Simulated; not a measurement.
# Simulated STM of alpha-In2S3 ferroelectric layer, 2 layers, AB

What would an STM show on alpha-In2S3 ferroelectric layer, 2 layers, AB at several biases?

Method: plane-wave DFT, PBE-D3(BJ), built-in PAW, in the first sound run; inputs show where later runs differ.

**1. The structure**

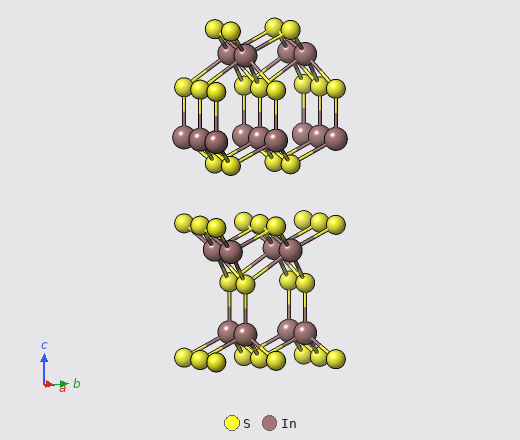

Start, viewed from the side, with the c axis up; sulfur yellow, indium brown. 2×2×1 cells are drawn. Bonds to atoms that aren't drawn are left out. Some periodic images of atoms are drawn too.

The cell holds 10 atoms: 6 S and 4 In. Its edges and angles: a = 3.940 Å, b = 3.940 Å, c = 63.550 Å, α = 90.0°, β = 90.0°, γ = 120.0°. Vacuum lies along c.

**2. Relaxing the slab**

The starting cell is a guess, so the in-plane lattice and the atoms are relaxed first, with the slab cut off from its images along the normal.

input.yaml reads:

```yaml
crystal:
  lattice:
    - [3.94, 0.0, 0.0]
    - [-1.97, 3.4121400909, 0.0]
    - [0.0, 0.0, 63.5501318428]
  atoms:
    - { symbol: S, position: [0.0, 0.0, 0.372147143] }
    - { symbol: In, position: [0.3333333333, 0.6666666667, 0.3916336893] }
    - { symbol: S, position: [0.3333333333, 0.6666666667, 0.4305006425] }
    - { symbol: In, position: [0.6666666667, 0.3333333333, 0.4567270764] }
    - { symbol: S, position: [0.0, 0.0, 0.4763965871] }
    - { symbol: S, position: [0.6666666667, 0.3333333333, 0.5236034129] }
    - { symbol: In, position: [0.0, 0.0, 0.5430899592] }
    - { symbol: S, position: [0.0, 0.0, 0.5819569124] }
    - { symbol: In, position: [0.3333333333, 0.6666666667, 0.6081833463] }
    - { symbol: S, position: [0.6666666667, 0.3333333333, 0.627852857] }
  periodic: [true, true, false]
kpoints:
  mp_grid: { grid: [8, 8, 1] }
hamiltonian:
  xc: pbe
  dispersion: d3bj
scf:
  occupations: { method: fermi_dirac, width: 0.05 }
  convergence: { dr2_threshold: 1.0e-09 }
relax:
  f_tol: 0.015
  max_steps: 90
  cell: {}
output:
  write_potential: true
  write_density: true
  volumetric_format: npy
```

The run is started by

```bash
$ dft run input.yaml --threads 2 --pin off --max-ram 3072MiB --backend cpu --events-out ev --progress --plain --runs-dir out
```

Numbers of over 12 decimals in the logs are rounded to 6 here.

Output:

```text
Warning: relax.cell: scf.convergence.dr2_threshold = 1e-9 eV is looser than the 1.4512325882e-10 eV advised for a relaxation that steers and ends on the stress (1e-10 eV for each atom of the cell: 10, times the square of relax.cell.stress_2d_tol = 0.05 N/m over 26.3 Å (the atoms' height at the walk's start and 5 Å past either face), 1.905e-2 GPa, over a crystal's default 0.05). What an SCF threshold leaves in a stress goes as its square root, and in the free energy as the threshold itself, and one threshold admits the most on a small cell: [figures from the program's tests cut] Set scf.convergence.dr2_threshold to 1.4512325882e-10 eV or tighter. [rest of the remark cut]
Engine: dft, x86_64-unknown-linux-gnu
Pseudopotentials: kind: paw
Pseudopotential: S, paw, valence charge 6, recommended cutoff 420 eV (normal), S.paw
Pseudopotential: In, paw, valence charge 13, recommended cutoff 420 eV (normal), In.paw
Functional definition: PBE
  parameter kappa = 0.804
  parameter beta = 0.066725
  exchange = pbe_x(kappa = kappa, mu = beta*pi^2/3)
  correlation = pbe_c(beta = beta)
Crystal: 10 atoms, lattice volume = 854.357 Å³
Basis set: ecut = 420 eV, 16929 PW (Γ), exchange–correlation on 54×54×864 points (8 copies of the dense FFT grid, shifted against one another)
Bands: 54, of which v1, the nominal top of the filled ones, is band 44 counted from 1 (43 counted from 0)
Symmetry: 6 space group operations
Space group: P3m1 (ITA 156), of the structure as read, at distance tolerance 9.5e-5 Å
k-points: 10 of 64 (time reversal used)
Non-local potential: S, projectors of the file, l = 0: 2, l = 1: 2, l = 2: 2
Non-local potential: In, projectors of the file, l = 0: 2, l = 1: 2, l = 2: 2, l = 3: 2
PAW form: soft (Blöchl's): semilocal exchange-correlation on the pseudo side does not see the compensation charge
PAW one-centre angular grid: S, 110 points (default); XC on 64 Gauss nodes
PAW one-centre angular grid: In, 590 points (default); XC on 64 Gauss nodes
Initial density: superposition of atomic densities (neutral atoms: chi_scale 0, normalization atom), corrected by the library's trained network
Initial wavefunctions: pseudopotential atomic-orbital guess
Functional: x = pbe(κ = 0.804, μ = 0.219515), c = pbe(β = 0.066725)
SCF iter   1: F=—  HF=-27811.524653 eV  |F-HF|=—  |Δ(HF+E_count)|=         —  Δρ=8.48e-4  dr2=3.13e-1  ethr=1.77e-3  ⟨swp⟩=14.1  Hψ=3397  notcnv=0  defer=8
preconditioner: auto → Resta (q_TF=auto, 1.868 Å⁻¹)  ε∞=1.9  [insulator: Δε(μ)=1.063 eV  Ē_g=12.829 eV  σ=0.050 eV  W_gap=1.00  n_scr=78 (ndim 8)  ℏωp=11.9 eV  f_vac=0.690  D(μ)=0.00/eV (n_scr^D=0)  ε∞_Penn≈1.9  vacuum switching on, ρ_ref=1.2e-2 e/Å³]
SCF iter   2: F=—  HF=-27811.910491 eV  |F-HF|=—  |Δ(HF+E_count)|=   3.86e-1  Δρ=9.32e-3  dr2=7.26e1  ethr=3.56e-4  ⟨swp⟩=4.7  Hψ=905  notcnv=0  defer=40  recentre
preconditioner: auto → LDOS  [metal: Δε(μ)=0.062 eV  Ē_g=12.519 eV  σ=0.050 eV  W_gap=0.30  n_scr=78 (ndim 8)  ℏωp=11.9 eV  f_vac=0.690  D(μ)=7.50/eV (n_scr^D=24)  β→1.0]
SCF iter   3: F=—  HF=-27811.518398 eV  |F-HF|=—  |Δ(HF+E_count)|=   3.92e-1  Δρ=6.56e-4  dr2=2.52e-1  ethr=3.56e-4  ⟨swp⟩=4.2  Hψ=880  notcnv=0  defer=22
SCF iter   4: F=—  HF=-27811.509954 eV  |F-HF|=—  |Δ(HF+E_count)|=   8.44e-3  Δρ=5.28e-4  dr2=1.99e-1  ethr=2.87e-4  ⟨swp⟩=1.3  Hψ=633  notcnv=0  defer=27
SCF iter   5: F=—  HF=-27811.498130 eV  |F-HF|=—  |Δ(HF+E_count)|=   1.18e-2  Δρ=4.18e-4  dr2=1.30e-1  ethr=2.26e-4  ⟨swp⟩=1.2  Hψ=509  notcnv=0  defer=27
SCF iter   6: F=—  HF=-27811.492840 eV  |F-HF|=—  |Δ(HF+E_count)|=   5.29e-3  Δρ=3.61e-4  dr2=7.95e-2  ethr=1.47e-4  ⟨swp⟩=1.2  Hψ=632  notcnv=0  defer=39
SCF iter   7: F=—  HF=-27811.487732 eV  |F-HF|=—  |Δ(HF+E_count)|=   5.11e-3  Δρ=2.74e-4  dr2=4.09e-2  ethr=9.03e-5  ⟨swp⟩=1.3  Hψ=509  notcnv=0  defer=39
SCF iter   8: F=—  HF=-27811.484739 eV  |F-HF|=—  |Δ(HF+E_count)|=   2.99e-3  Δρ=3.07e-4  dr2=6.97e-3  ethr=4.65e-5  ⟨swp⟩=2.6  Hψ=651  notcnv=0  defer=39
SCF iter   9: F=—  HF=-27811.484566 eV  |F-HF|=—  |Δ(HF+E_count)|=   1.73e-4  Δρ=1.62e-4  dr2=4.86e-3  ethr=7.92e-6  ⟨swp⟩=2.2  Hψ=751  notcnv=0  defer=40
SCF iter  10: F=—  HF=-27811.484295 eV  |F-HF|=—  |Δ(HF+E_count)|=   2.72e-4  Δρ=8.28e-5  dr2=1.04e-3  ethr=5.52e-6  ⟨swp⟩=1.2  Hψ=499  notcnv=0  defer=40
SCF iter  11: F=—  HF=-27811.484224 eV  |F-HF|=—  |Δ(HF+E_count)|=   7.10e-5  Δρ=4.89e-5  dr2=2.12e-4  ethr=1.18e-6  ⟨swp⟩=2.0  Hψ=651  notcnv=0  defer=40
SCF iter  12: F=—  HF=-27811.484212 eV  |F-HF|=—  |Δ(HF+E_count)|=   1.14e-5  Δρ=2.26e-5  dr2=2.58e-5  ethr=2.41e-7  ⟨swp⟩=2.2  Hψ=749  notcnv=0  defer=40
SCF iter  13: F=—  HF=-27811.484139 eV  |F-HF|=—  |Δ(HF+E_count)|=   7.35e-5  Δρ=1.02e-5  dr2=1.53e-5  ethr=2.94e-8  ⟨swp⟩=2.2  Hψ=915  notcnv=0  defer=40
SCF iter  14: F=—  HF=-27811.484135 eV  |F-HF|=—  |Δ(HF+E_count)|=   3.37e-6  Δρ=4.34e-6  dr2=3.33e-6  ethr=1.74e-8  ⟨swp⟩=2.4  Hψ=825  notcnv=0  defer=40
SCF iter  15: F=—  HF=-27811.484329 eV  |F-HF|=—  |Δ(HF+E_count)|=   1.94e-4  Δρ=2.32e-6  dr2=9.34e-8  ethr=3.79e-9  ⟨swp⟩=2.2  Hψ=755  notcnv=0  defer=40
SCF iter  16: F=—  HF=-27811.484329 eV  |F-HF|=—  |Δ(HF+E_count)|=   1.72e-8  Δρ=1.06e-6  dr2=2.45e-8  ethr=1.06e-10  ⟨swp⟩=3.0  Hψ=1067  notcnv=0  defer=40
SCF iter  17: F=—  HF=-27811.484329 eV  |F-HF|=—  |Δ(HF+E_count)|=  5.09e-11  Δρ=4.32e-7  dr2=7.66e-9  ethr=2.79e-11  ⟨swp⟩=2.6  Hψ=961  notcnv=0  defer=40
SCF iter  18: F=—  HF=-27811.484329 eV  |F-HF|=—  |Δ(HF+E_count)|=  1.53e-10  Δρ=1.77e-7  dr2=1.01e-9  ethr=8.71e-12  ⟨swp⟩=3.1  Hψ=904  notcnv=0  defer=40
SCF iter  19: F=-27811.484329 eV  HF=-27811.484329 eV  |F-HF|=2.00e-10  |Δ(HF+E_count)|=   1.07e-9  Δρ=1.01e-7  dr2=3.29e-10  ethr=1.14e-12  ⟨swp⟩=9.9  Hψ=3886  notcnv=0
SCF 1 converged in 19 iterations: F = -27811.484329 eV  dr2 = 3.29e-10
  greatest PAW one-centre occupation: 0.985 electrons in one spin orbital (limit 2), on the In atom at site 3 (counted from 0), in its partial waves of l = 2
relax step   1: F+E_penalty+E_count = -27811.48432906 eV  Δ(F+E_penalty+E_count) = +0.000e0 eV  max|allowed force component| = 7.630e-1 eV/Å  Δτ_max = 0.0000 Å  P = -6.277 N/m  Ω = 854.357 Å³  fix = [c, alpha, beta]  reactions: c -0.000 N/m  (19 SCF iters, accepted)
Crystal: 10 atoms, lattice volume = 834.888 Å³
Basis set: ecut = 420 eV, 16509 PW (Γ), exchange–correlation on 54×54×864 points (8 copies of the dense FFT grid, shifted against one another)
Initial density: handed on by an earlier stage of this run
Initial wavefunctions: those handed on with the density
iter 1 solved again at ethr=3.58e-4 eV; its pass at ethr=3.10e-3 eV (dr2=3.15e-1 eV) is discarded
[...]
SCF iter  11: F=—  HF=-27811.726980 eV  |F-HF|=—  |Δ(HF+E_count)|=  9.24e-10  Δρ=4.86e-7  dr2=4.09e-9  ethr=8.98e-11  ⟨swp⟩=2.9  Hψ=898  notcnv=0  defer=40
SCF iter  12: F=-27811.726980 eV  HF=-27811.726980 eV  |F-HF|=2.32e-9  |Δ(HF+E_count)|=   1.14e-9  Δρ=1.98e-7  dr2=5.83e-10  ethr=1.14e-12  ⟨swp⟩=12.0  Hψ=4742  notcnv=0
SCF 3 converged in 12 iterations: F = -27811.726980 eV  dr2 = 5.83e-10
relax step   3: F+E_penalty+E_count = -27811.72697953 eV  Δ(F+E_penalty+E_count) = -4.575e-2 eV  max|allowed force component| = 1.420e-1 eV/Å  Δτ_max = 0.1946 Å  P = +0.070 N/m  Ω = 829.452 Å³  energy of the carried Pulay correction = +1.377e-3 eV  fix = [c, alpha, beta]  reactions: c +0.000 N/m  (12 SCF iters, accepted)
[...]
relax step   4: F+E_penalty+E_count = -27811.72911336 eV  Δ(F+E_penalty+E_count) = -2.134e-3 eV  max|allowed force component| = 5.982e-2 eV/Å  Δτ_max = 0.0370 Å  P = +0.040 N/m  Ω = 830.179 Å³  energy of the carried Pulay correction = +1.337e-3 eV  fix = [c, alpha, beta]  reactions: c +0.000 N/m  (10 SCF iters, accepted)
[...]
relax step   5: F+E_penalty+E_count = -27811.72939314 eV  Δ(F+E_penalty+E_count) = -2.798e-4 eV  max|allowed force component| = 2.135e-2 eV/Å  Δτ_max = 0.0083 Å  P = -0.003 N/m  Ω = 830.787 Å³  energy of the carried Pulay correction = +1.303e-3 eV  fix = [c, alpha, beta]  reactions: c -0.000 N/m  (9 SCF iters, accepted)
[...]
relax step   6: F+E_penalty+E_count = -27811.72943127 eV  Δ(F+E_penalty+E_count) = -3.813e-5 eV  max|allowed force component| = 1.389e-2 eV/Å  Δτ_max = 0.0048 Å  P = +0.001 N/m  Ω = 830.685 Å³  energy of the carried Pulay correction = +1.308e-3 eV  fix = [c, alpha, beta]  reactions: c +0.000 N/m  (9 SCF iters, accepted)
Initial wavefunctions: pseudopotential atomic-orbital guess (no wavefunctions were taken with the density)
iter 1 solved again at ethr=1.91e-7 eV; its pass at ethr=3.10e-3 eV (dr2=1.68e-4 eV) is discarded
SCF iter   1: F=—  HF=-27811.727914 eV  |F-HF|=—  |Δ(HF+E_count)|=         —  Δρ=2.30e-5  dr2=7.89e-7  ethr=1.91e-7  ⟨swp⟩=5.7  Hψ=6096  notcnv=0
preconditioner: auto → LDOS  [insulator: Δε(μ)=0.569 eV  Ē_g=13.006 eV  σ=0.050 eV  W_gap=0.55  n_scr=54 (ndim 8)  ℏωp=12.1 eV  f_vac=0.698  D(μ)=0.49/eV (n_scr^D=6)  ε∞_Penn≈1.9  β→1.0]
SCF iter   2: F=—  HF=-27811.728021 eV  |F-HF|=—  |Δ(HF+E_count)|=   1.07e-4  Δρ=8.31e-6  dr2=3.80e-7  ethr=8.96e-10  ⟨swp⟩=3.6  Hψ=1502  notcnv=0
SCF iter   3: F=—  HF=-27811.728021 eV  |F-HF|=—  |Δ(HF+E_count)|=   1.61e-7  Δρ=2.52e-6  dr2=6.80e-8  ethr=4.32e-10  ⟨swp⟩=2.0  Hψ=976  notcnv=0
SCF iter   4: F=—  HF=-27811.728021 eV  |F-HF|=—  |Δ(HF+E_count)|=   1.48e-8  Δρ=6.91e-7  dr2=2.47e-8  ethr=7.73e-11  ⟨swp⟩=3.0  Hψ=1316  notcnv=0
SCF iter   5: F=—  HF=-27811.728021 eV  |F-HF|=—  |Δ(HF+E_count)|=   1.32e-9  Δρ=2.43e-7  dr2=1.01e-9  ethr=1.14e-12  ⟨swp⟩=15.2  Hψ=5097  notcnv=0
SCF iter   6: F=-27811.728021 eV  HF=-27811.728021 eV  |F-HF|=6.37e-10  |Δ(HF+E_count)|=  2.95e-10  Δρ=8.86e-8  dr2=1.12e-10  ethr=1.14e-12  ⟨swp⟩=9.2  Hψ=3524  notcnv=0
SCF 7 converged in 6 iterations: F = -27811.728021 eV  dr2 = 1.12e-10
relax step   7: F+E_penalty+E_count = -27811.72802086 eV  Δ(F+E_penalty+E_count) = +1.410e-3 eV  max|allowed force component| = 1.389e-2 eV/Å  Δτ_max = 0.0000 Å  P = +0.006 N/m  Ω = 830.685 Å³  fix = [c, alpha, beta]  reactions: c +0.000 N/m  stress off target by 5.52e-3 N/m on what of the cell is left free  SCF on the basis re-selected at this cell (its energy is not comparable with the rows above)  (6 SCF iters)
basis re-selected at this cell: Δ(F+E_penalty+E_count) = +1.410e-3 eV, ΔP = +0.004 N/m vs the last step (what re-selecting the basis moved, of the pressure what is left beyond the Pulay correction that the steps carried, after the strain that the cell walked since its last selection, with what the two solves' SCF thresholds leave and, on support functions, any second-order correction that the steps lacked; it is no m [...]
WARN: The output density's exchange-correlation potential varies sharply where the density is thin. Do not read a vacuum level from v_tot or v_xc, or from such a field of the output density. On a cell that repeats whose density bears no net charge and no dipole along the vacuum's axis use v_es (v_loc + v_h of the components); under efield.dipole_correction with no amplitude use v_es + v_field, which holds any externa [...]
SCF converged after 6 iterations
Free energy (F): -27811.728021 eV
Harris-Foulkes:  -27811.728021 eV  (|F-HF|=6.37e-10)
Internal energy: -27811.723053 eV  (E = F + TS)
E sigma→0 (E₀):  -27811.725537 eV
Entropy (-TS):   -0.004968 eV (-0.497 meV/atom)
Fermi energy:    -5.620363 eV
--- Per-component energies (eV) ---
  E_band       = -1340.746738
  E_kinetic    = 1611.955593
  E_local      = -536658.333766  (includes V_loc(G=0)·N_el)
  E_nonlocal   = 1646.619253
  E_hartree    = 267116.744730
  E_xc         = -1439.310571
  E_vxc        = -916.329794  (∫ρ·V_xc dr)
  E_paw        = -20231.488649  (= ΣΔE_a)
  E_vpaw       = -1258.148572  (= ΣTr[D̂ρ^β])
  E_aug_tail   = 0.000115  (compensation charges beyond the density's cutoff)
  E_ewald      = 260144.730423
  E_disp       = -2.640180  (pairwise vdW)
  E_smearing   = -0.004968  (= −TS)
  E_closure    = 0.000000  (closes the sum)
  Σ components = -27811.728021   (vs F -27811.728021, Δ=0.00e0)
--- Forces (eV/Å), atoms counted from 1 ---
  atom   1  S     -0.00000000    -0.00000000     0.00111985
  atom   2  In     0.00000000     0.00000000    -0.00300301
  atom   3  S      0.00000000    -0.00000000     0.00732829
  atom   4  In     0.00000000    -0.00000000    -0.01388882
  atom   5  S      0.00000000     0.00000000     0.00858348
  atom   6  S     -0.00000000    -0.00000000    -0.00184496
  atom   7  In     0.00000000     0.00000000     0.00094548
  atom   8  S      0.00000000    -0.00000000     0.00468957
  atom   9  In     0.00000000    -0.00000000    -0.00976703
  atom  10  S      0.00000000     0.00000000     0.00583570
  max |Σ_I F_I| component: 1.45e-6 eV/Å
--- 2D stress c σ (N/m, compression-positive) ---
        0.005519      -0.000000      -0.000000
       -0.000000       0.005519      -0.000000
       -0.000000      -0.000000       0.000000
  P = ½ c Tr σ = 0.0055 N/m
--- Band table (eV; the first three rows and the last of 10) ---
  k-point 0: bands = [... 40 lower, -6.1958, -6.1958, -5.8134, -5.8134, -5.6302, -4.5457, -3.8119, -3.0059, ... 6 higher]
  k-point 1: bands = [... 40 lower, -6.4709, -6.4683, -6.1931, -5.7680, -5.0613, -3.9341, -3.4781, -2.4936, ... 6 higher]
  k-point 2: bands = [... 40 lower, -6.9307, -6.9102, -6.2999, -5.8019, -4.5203, -3.7225, -3.3741, -2.9243, ... 6 higher]
  k-point 9: bands = [... 40 lower, -7.7670, -7.2177, -6.9719, -5.9836, -3.9866, -3.8772, -2.8572, -2.7022, ... 6 higher]
  the weakly bound empty levels are not read free of the cell's end (no_gap_told)
--- Relaxed structure (6 steps of the walk, 6 accepted, 1 SCFs on fresh bases) ---
  F+E_penalty+E_count = -27811.72802086 eV   max|allowed force component| = 1.389e-2 eV/Å   (the final SCF, on the basis selected at the relaxed cell)
  cell:  # Å, volume = 830.6851 Å³
    - [3.885033, 0, 0]
    - [-1.942516, 3.364537, 0]
    - [0, 0, 63.5501318428]
  atoms:
    - { symbol: S, position: [8.63503496285711e-18, 0, 0.376969] }
    - { symbol: In, position: [0.333333, 0.666667, 0.395142] }
    - { symbol: S, position: [0.333333, 0.666667, 0.432899] }
    - { symbol: In, position: [0.666667, 0.333333, 0.458209] }
    - { symbol: S, position: [1.6583219797775516e-18, 0, 0.477323] }
    - { symbol: S, position: [0.666667, 0.333333, 0.523292] }
    - { symbol: In, position: [-3.279247198058679e-18, 0, 0.541259] }
    - { symbol: S, position: [-5.2672346131495946e-18, 0, 0.579016] }
    - { symbol: In, position: [0.333333, 0.666667, 0.604382] }
    - { symbol: S, position: [0.666667, 0.333333, 0.623602] }
```

Wall time 74 s (2 threads of AMD EPYC 9R45, shared host); peak memory 1.2 GiB.

The steps of the relaxation:

| step | energy less that of the first step (eV) | largest force component (eV/Å) | volume (Å³) |
| --- | --- | --- | --- |
| 1 | 0.0000 | 0.7630 | 854.36 |
| 2 | -0.1969 | 0.3326 | 834.89 |
| 3 | -0.2427 | 0.1420 | 829.45 |
| 4 | -0.2448 | 0.0598 | 830.18 |
| 5 | -0.2451 | 0.0214 | 830.79 |
| 6 | -0.2451 | 0.0139 | 830.69 |
| 7* | -0.2437 | 0.0139 | 830.69 |

Relaxation steps marked * repeat the geometry before them on a plane-wave basis chosen anew for their cell, so energy and pressure can jump there.

Forces are held to the 6 operations that the run works with; a distortion that breaks them can't arise in this run.

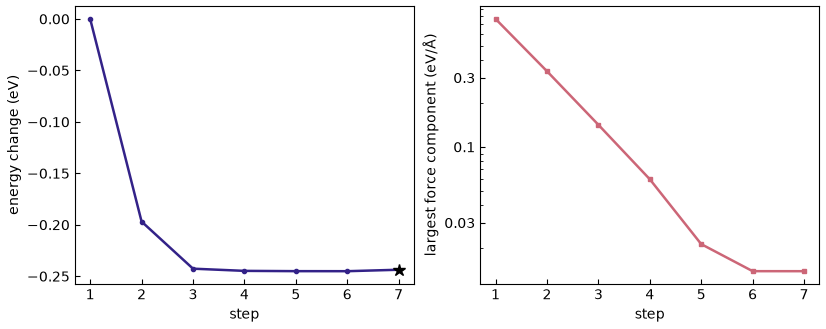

Energy and largest force along the relaxation. Stars mark steps on a basis chosen anew.

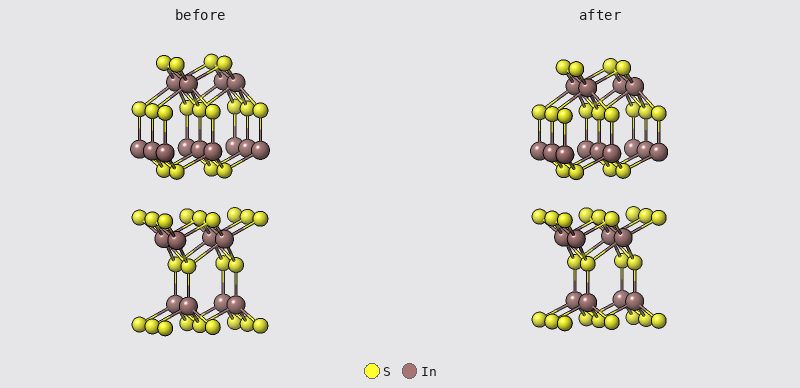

The structure before and after the relaxation, drawn at the same scale. Bonds to atoms that aren't drawn are left out.

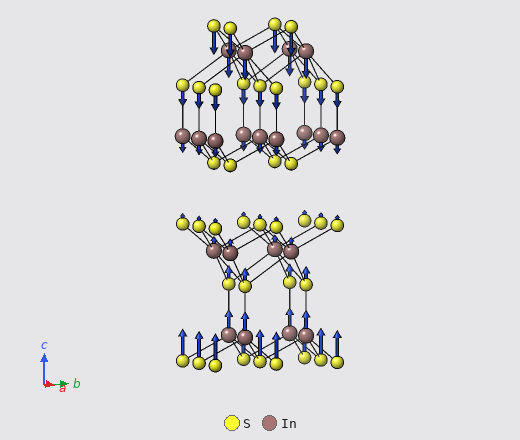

Displacements in the relaxation, exaggerated, measured against the changing cell; the longest in the cell stands for 0.31 Å. Bonds to atoms that aren't drawn are left out. 2×2×1 cells are drawn. Some periodic images of atoms are drawn too.

| cell as run | before | after | change |
| --- | --- | --- | --- |
| a (Å) | 3.940 | 3.885 | -1.4 % |
| b (Å) | 3.940 | 3.885 | -1.4 % |

The atoms that moved most (Å, along periodic axes as changes of fractional coordinates times the final cell, across vacuum about the mean position):

```csv
atom,dx,dy,dz,length
S1,0.000,0.000,0.306,0.306
S10,0.000,0.000,-0.270,0.270
In9,0.000,0.000,-0.242,0.242
In2,0.000,0.000,0.223,0.223
S8,0.000,0.000,-0.187,0.187
S3,0.000,0.000,0.152,0.152
In7,0.000,0.000,-0.116,0.116
In4,0.000,0.000,0.094,0.094
```

This step gave:

```
energy at zero smearing : -27811.7255 eV
```

The lattice constant a goes from 3.940 to 3.885 Å.

(Continued in part 2 of 3.)

[Logs are printed without paths, hosts, clocks, repeated set-up lines and the standing remarks that a program may print on its own settings, such as how far it seeks lower states.]

[Hosts, paths, dates, database ids (printed as entryN), source tags and the programs' standing remarks are cut or masked in the printed files.]
